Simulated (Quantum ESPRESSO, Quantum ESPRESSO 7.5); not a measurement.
**AlAs, zinc blende or diamond type, strained in the (001) plane, stepped through biaxial strain in the plane**

What law, if any, do the results for AlAs, zinc blende or diamond type, strained in the (001) plane follow against biaxial strain in the plane?

Calculated with Quantum ESPRESSO 7.5; plane-wave DFT, PBE, GBRV ultrasoft pseudopotentials.

## Step 1: Set-up

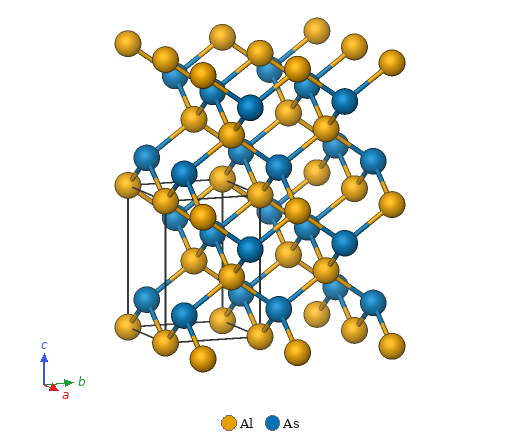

Start, viewed from the side, with the c axis up; aluminium orange, arsenic blue. 2×2×2 cells are drawn. Some periodic images of atoms are drawn too.

Set-up: The cubic cell is relaxed first; each member is held at its strain in the plane while the axis along [001] relaxes. pwcond (ikind = 0) gives the complex bands along [001] at three points across. Fixed occupations.

Members -2, -1, 0, 1 and 2 took the same steps and show in the table alone.

## Step 2: Relaxing cell and ions of the reference

The bulk crystal is relaxed in cell and atoms; the members are built on its lattice constants.

Input file ref.vc.in:

```
&control
  prefix = 'ref.vc'
  outdir = './out'
  pseudo_dir = './pseudo'
  nstep = 40
  forc_conv_thr = 0.001
  calculation = 'vc-relax'
/
&system
  ibrav = 0
  nat = 4
  ntyp = 2
  ecutwfc = 50
  ecutrho = 250
  occupations = 'fixed'
/
&electrons
  conv_thr = 1e-10
  mixing_beta = 0.6
  electron_maxstep = 120
/
&ions
/
&cell
  press_conv_thr = 0.2
/
ATOMIC_SPECIES
  Al  26.9815  al_pbe_v1.uspp.F.UPF
  As  74.9216  as_pbe_v1.uspp.F.UPF
CELL_PARAMETERS angstrom
  4.05172185619892 0.00000000000000 0.00000000000000
  0.00000000000000 4.05172185619892 0.00000000000000
  0.00000000000000 0.00000000000000 5.73000000000000
ATOMIC_POSITIONS crystal
  Al  0.000000000000 0.000000000000 0.000000000000
  As  0.500000000000 0.000000000000 0.250000000000
  Al  0.500000000000 0.500000000000 0.500000000000
  As  0.000000000000 0.500000000000 0.750000000000
K_POINTS automatic
  6 6 6 0 0 0
```

Started as:

```bash
> OMP_NUM_THREADS=1 mpirun -n 4 pw.x -nk 4 -in ref.vc.in > ref.vc.out
```

The program printed:

```text
Program PWSCF v.7.5 starts
[citation notice left out]

     Parallel version (MPI & OpenMP), running on       4 processor cores
     Number of MPI processes:                 4
     Threads/MPI process:                     1

     MPI processes distributed on     1 nodes
[...]
Current dimensions of program PWSCF are:
     Max number of different atomic species (ntypx) = 10
     Max number of k-points (npk) =  40000
     Max angular momentum in pseudopotentials (lmaxx) =  4
     Found identity + ( -0.5000 -0.5000 -0.5000) symmetry
     This is a supercell, fractional translations are disabled
     Message from routine setup:
     using ibrav=0 with symmetry is DISCOURAGED, use correct ibrav instead

     K-points division:     npool     =       4
     Subspace diagonalization in iterative solution of the eigenvalue problem:
     a serial algorithm will be used

     G-vector sticks info
     --------------------
     sticks:   dense  smooth     PW     G-vecs:    dense   smooth      PW
     Sum        1177     941    277                42399    30245    4895

     Using Slab Decomposition

     bravais-lattice index     =            0
     lattice parameter (alat)  =       7.6566  a.u.
     unit-cell volume          =     634.7906 (a.u.)^3
     number of atoms/cell      =            4
     number of atomic types    =            2
     number of electrons       =        16.00
     number of Kohn-Sham states=            8
     kinetic-energy cutoff     =      50.0000  Ry
     charge density cutoff     =     250.0000  Ry
     scf convergence threshold =      1.0E-10
     mixing beta               =       0.6000
     number of iterations used =            8  plain     mixing
     energy convergence thresh.=      1.0E-04
     force convergence thresh. =      1.0E-03
     press convergence thresh. =      2.0E-01
     Exchange-correlation= SLA  PW   PBE  PBE
                           (   1   4   3   4   0   0   0)
     nstep                     =           40

     celldm(1)=   7.656645  celldm(2)=   0.000000  celldm(3)=   0.000000
     celldm(4)=   0.000000  celldm(5)=   0.000000  celldm(6)=   0.000000

     crystal axes: (cart. coord. in units of alat)
               a(1) = (   1.000000   0.000000   0.000000 )
               a(2) = (   0.000000   1.000000   0.000000 )
               a(3) = (   0.000000   0.000000   1.414214 )

     reciprocal axes: (cart. coord. in units 2 pi/alat)
               b(1) = (  1.000000  0.000000  0.000000 )
               b(2) = (  0.000000  1.000000  0.000000 )
               b(3) = (  0.000000  0.000000  0.707107 )

     PseudoPot. # 1 for Al read from file:
     ./pseudo/al_pbe_v1.uspp.F.UPF
     Pseudo is Ultrasoft + core correction, Zval =  3.0
     Generated by new atomic code, or converted to UPF format
     Using radial grid of  893 points,  3 beta functions with:
                l(1) =   0
                l(2) =   1
                l(3) =   2
     Q(r) pseudized with  8 coefficients,  rinner =    0.900   0.900   0.900
                                                       0.900   0.900

     PseudoPot. # 2 for As read from file:
     ./pseudo/as_pbe_v1.uspp.F.UPF
     Pseudo is Ultrasoft + core correction, Zval =  5.0
     Generated by new atomic code, or converted to UPF format
     Using radial grid of  875 points,  6 beta functions with:
                l(1) =   0
                l(2) =   0
                l(3) =   1
                l(4) =   1
                l(5) =   2
                l(6) =   2
     Q(r) pseudized with  8 coefficients,  rinner =    1.300   1.300   1.300
                                                       1.300   1.300

     atomic species   valence    mass     pseudopotential
     Al                3.00    26.98150     Al( 1.00)
     As                5.00    74.92160     As( 1.00)

      8 Sym. Ops. (no inversion) found

   Cartesian axes

     site n.     atom                  positions (alat units)
         1        Al     tau(   1) = (   0.0000000   0.0000000   0.0000000  )
         2        As     tau(   2) = (   0.5000000   0.0000000   0.3535534  )
         3        Al     tau(   3) = (   0.5000000   0.5000000   0.7071068  )
         4        As     tau(   4) = (   0.0000000   0.5000000   1.0606602  )

     number of k points=    40
                       cart. coord. in units 2pi/alat
        k(    1) = (   0.0000000   0.0000000   0.0000000), wk =   0.0092593
        k(    2) = (   0.0000000   0.0000000   0.1178511), wk =   0.0185185
        k(    3) = (   0.0000000   0.0000000   0.2357023), wk =   0.0185185
        k(    4) = (   0.0000000   0.0000000  -0.3535534), wk =   0.0092593
        k(    5) = (   0.0000000   0.1666667   0.0000000), wk =   0.0370370
        k(    6) = (   0.0000000   0.1666667   0.1178511), wk =   0.0740741
        k(    7) = (   0.0000000   0.1666667   0.2357023), wk =   0.0740741
        k(    8) = (   0.0000000   0.1666667  -0.3535534), wk =   0.0370370
        k(    9) = (   0.0000000   0.3333333   0.0000000), wk =   0.0370370
        k(   10) = (   0.0000000   0.3333333   0.1178511), wk =   0.0740741
[...]
k(   40) = (  -0.5000000  -0.5000000  -0.3535534), wk =   0.0092593

     Dense  grid:    42399 G-vectors     FFT dimensions: (  40,  40,  60)

     Smooth grid:    30245 G-vectors     FFT dimensions: (  36,  36,  50)

     Estimated max dynamical RAM per process >      71.46 MB

     Estimated total dynamical RAM >     254.80 MB

     Initial potential from superposition of free atoms

     starting charge      15.9946, renormalised to      16.0000
     Starting wfcs are   16 randomized atomic wfcs

     total cpu time spent up to now is        1.0 secs

     per-process dynamical memory:    38.2 Mb

     Self-consistent Calculation

     iteration #  1     ecut=    50.00 Ry     beta= 0.60
     Davidson diagonalization with overlap
     ethr =  1.00E-02,  avg # of iterations =  2.0

     Threshold (ethr) on eigenvalues was too large:
     Diagonalizing with lowered threshold

     Davidson diagonalization with overlap
     ethr =  7.87E-04,  avg # of iterations =  1.1

     total cpu time spent up to now is        2.0 secs

     total energy              =     -94.08174830 Ry
     estimated scf accuracy    <       0.12784436 Ry

     iteration #  2     ecut=    50.00 Ry     beta= 0.60
[...]
total energy              =     -94.10183586 Ry
     estimated scf accuracy    <       0.00982879 Ry

     iteration #  3     ecut=    50.00 Ry     beta= 0.60
[...]
Self-consistent Calculation

     iteration #  1     ecut=    50.00 Ry     beta= 0.60
     Davidson diagonalization with overlap
     ethr =  1.00E-06,  avg # of iterations =  2.0

     Threshold (ethr) on eigenvalues was too large:
     Diagonalizing with lowered threshold

     Davidson diagonalization with overlap
     ethr =  3.86E-10,  avg # of iterations =  5.0

     total cpu time spent up to now is       19.0 secs

     total energy              =     -94.10236450 Ry
     estimated scf accuracy    <       0.00000003 Ry

[...]
iteration #  6     ecut=    50.00 Ry     beta= 0.60
[...]
End of self-consistent calculation

[...]
highest occupied level (ev):     4.5299

!    total energy              =     -94.10236451 Ry
     estimated scf accuracy    <          5.8E-13 Ry

     The total energy is the sum of the following terms:
     one-electron contribution =       7.47019572 Ry
     hartree contribution      =       3.36412349 Ry
     xc contribution           =     -71.71605601 Ry
     ewald contribution        =     -33.22062772 Ry

     convergence has been achieved in   6 iterations

     Forces acting on atoms (cartesian axes, Ry/au):

     atom    1 type  1   force =     0.00000000    0.00000000    0.00000000
     atom    2 type  2   force =     0.00000000    0.00000000   -0.00000023
     atom    3 type  1   force =     0.00000000    0.00000000    0.00000000
     atom    4 type  2   force =     0.00000000    0.00000000    0.00000023

     Total force =     0.000000     Total SCF correction =     0.000001
     SCF correction compared to forces is large: reduce conv_thr to get better values

     Computing stress (Cartesian axis) and pressure

          total   stress  (Ry/bohr**3)                   (kbar)     P=        0.42
   0.00000490  -0.00000000   0.00000000            0.72       -0.00        0.00
  -0.00000000   0.00000490   0.00000000           -0.00        0.72        0.00
   0.00000000   0.00000000  -0.00000127            0.00        0.00       -0.19

     Energy error            =      2.8E-06 Ry
     Gradient error          =      2.3E-07 Ry/Bohr
     Cell gradient error     =      7.2E-01 kbar

     number of scf cycles    =   3
     number of bfgs steps    =   2

     enthalpy           old  =     -94.1023616935 Ry
     enthalpy           new  =     -94.1023645087 Ry

     CASE: enthalpy          _new < enthalpy          _old

     new trust radius        =       0.0022784731 bohr
     new conv_thr            =            1.0E-12 Ry

     new unit-cell volume =    636.23838 a.u.^3 (    94.28080 Ang^3 )
     density =      3.58958 g/cm^3

CELL_PARAMETERS (angstrom)
   4.056108199   0.000000000   0.000000000
   0.000000000   4.056108199   0.000000000
   0.000000000   0.000000000   5.730654155

ATOMIC_POSITIONS (crystal)
Al               0.0000000000        0.0000000000        0.0000000000
As               0.5000000000       -0.0000000000        0.2500000534
Al               0.5000000000        0.5000000000        0.5000000000
As               0.0000000000        0.5000000000        0.7499999466

[...]
NEW-OLD atomic charge density approx. for the potential
     New effective cutoffs (rho, wfc):  249.37   49.98

     total cpu time spent up to now is       23.3 secs

     per-process dynamical memory:    83.0 Mb

[...]
!    total energy              =     -94.10236607 Ry
[...]
Total force =     0.000000     Total SCF correction =     0.000000
[...]
number of bfgs steps    =   3
[...]
new trust radius        =       0.0005375763 bohr
[...]
!    total energy              =     -94.10236635 Ry
[...]
Total force =     0.000000     Total SCF correction =     0.000000
[...]
number of bfgs steps    =   4
[...]
new trust radius        =       0.0005914133 bohr
[...]
!    total energy              =     -94.10236659 Ry
[...]
Total force =     0.000000     Total SCF correction =     0.000000
[...]
number of bfgs steps    =   5
[...]
new trust radius        =       0.0008872166 bohr
[...]
!    total energy              =     -94.10236689 Ry
[...]
Total force =     0.000000     Total SCF correction =     0.000000
[...]
number of bfgs steps    =   6
[...]
new trust radius        =       0.0013310173 bohr
[...]
!    total energy              =     -94.10236716 Ry
[...]
Total force =     0.000000     Total SCF correction =     0.000000
[...]
Self-consistent Calculation

     iteration #  1     ecut=    50.00 Ry     beta= 0.60
     Davidson diagonalization with overlap
     ethr =  1.00E-06,  avg # of iterations =  9.0

     total cpu time spent up to now is       47.5 secs

     total energy              =     -94.08239344 Ry
     estimated scf accuracy    <       0.12992200 Ry

[...]
iteration # 22     ecut=    50.00 Ry     beta= 0.60
[...]
End of self-consistent calculation

          k = 0.0000 0.0000 0.0000 (  3785 PWs)   bands (ev):

    -7.1540  -5.2966  -0.7897   2.4101   2.4101   4.5191   4.5191   4.5279

          k = 0.0000 0.0000 0.1179 (  3801 PWs)   bands (ev):

    -7.0666  -5.4904  -0.4841   2.5045   2.5045   3.7260   4.2813   4.2813

          k = 0.0000 0.0000 0.2358 (  3824 PWs)   bands (ev):

    -6.8116  -5.9332   0.2927   2.5038   2.7815   2.7815   3.7613   3.7613

          k = 0.0000 0.0000-0.3537 (  3848 PWs)   bands (ev):

    -6.4145  -6.4145   1.3292   1.3292   3.2185   3.2185   3.2185   3.2185

          k = 0.0000 0.1664 0.0000 (  3787 PWs)   bands (ev):

    -6.9818  -5.2949  -0.6690   1.6432   2.5730   3.0242   4.0358   4.4552

          k = 0.0000 0.1664 0.1179 (  3801 PWs)   bands (ev):

    -6.8987  -5.4590  -0.4690   1.8311   2.4375   2.6622   4.2613   4.2699

[...]
highest occupied level (ev):     4.5279

!    total energy              =     -94.10236821 Ry
     estimated scf accuracy    <          8.6E-13 Ry

     The total energy is the sum of the following terms:
     one-electron contribution =       7.45872631 Ry
     hartree contribution      =       3.36597617 Ry
     xc contribution           =     -71.71442448 Ry
     ewald contribution        =     -33.21264622 Ry

     convergence has been achieved in  22 iterations

     Forces acting on atoms (cartesian axes, Ry/au):

     atom    1 type  1   force =     0.00000000    0.00000000    0.00000000
     atom    2 type  2   force =     0.00000000    0.00000000    0.00000000
     atom    3 type  1   force =     0.00000000    0.00000000    0.00000000
     atom    4 type  2   force =     0.00000000    0.00000000   -0.00000000

     Total force =     0.000000     Total SCF correction =     0.000000
     SCF correction compared to forces is large: reduce conv_thr to get better values

     Computing stress (Cartesian axis) and pressure

          total   stress  (Ry/bohr**3)                   (kbar)     P=       -0.07
  -0.00000019  -0.00000000   0.00000000           -0.03       -0.00        0.00
  -0.00000000  -0.00000019   0.00000000           -0.00       -0.03        0.00
   0.00000000   0.00000000  -0.00000104            0.00        0.00       -0.15

[...]
=------------------------------------------------------------------------------=
   JOB DONE.
=------------------------------------------------------------------------------=
```

It took 62 s on 4 MPI ranks of Arm Neoverse V1, shared host; peak memory 0.42 GiB; 4.1 min of CPU time.

Step by step:

| step | energy less that of the first step (eV) | largest force (eV/Å) | volume (Å³) |
| --- | --- | --- | --- |
| 1 | 0.0000 | 0.0000 | 94.07 |
| 2 | -0.0001 | 0.0000 | 94.13 |
| 3 | -0.0001 | 0.0000 | 94.20 |
| 4 | -0.0001 | 0.0000 | 94.28 |
| 5 | -0.0001 | 0.0000 | 94.29 |
| 6 | -0.0001 | 0.0000 | 94.28 |
| 7 | -0.0001 | 0.0000 | 94.28 |
| 8 | -0.0001 | 0.0000 | 94.27 |
| 9 | -0.0001 | 0.0000 | 94.27 |

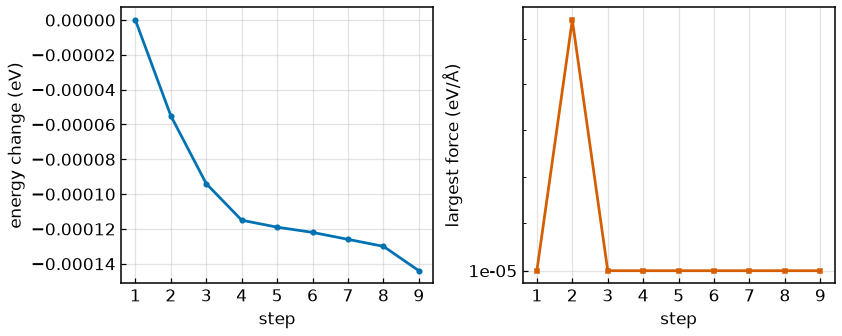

Energy and largest force along the relaxation.

| cell as run | before | after | change |
| --- | --- | --- | --- |
| a (Å) | 4.052 | 4.057 | +0.1 % |
| b (Å) | 4.052 | 4.057 | +0.1 % |
| c (Å) | 5.730 | 5.727 | -0.1 % |
| volume (Å³/atom) | 23.52 | 23.57 | +0.2 % |

 The last row is no step: it is a fresh SCF in the final cell with a new plane-wave basis, -0 meV from the row before.

Numbers from this step:

- free energy: -1280.3279 eV
- valence top, on the run's zero: 4.528 eV

(Continued in part 2 of 6.)

[Logs are printed without paths, hosts, clocks, repeated set-up lines and the standing remarks that a program may print on its own settings, such as how far it seeks lower states.]

[Hosts, paths, dates, database ids (printed as entryN), source tags and the programs' standing remarks are cut or masked in the printed files.]

[Maps of the electrostatic potential energy from the unnamed code leave out the sawtooth potential of an applied field or a dipole correction, so their vacuum need not be flat; planar profiles and work functions include it.]
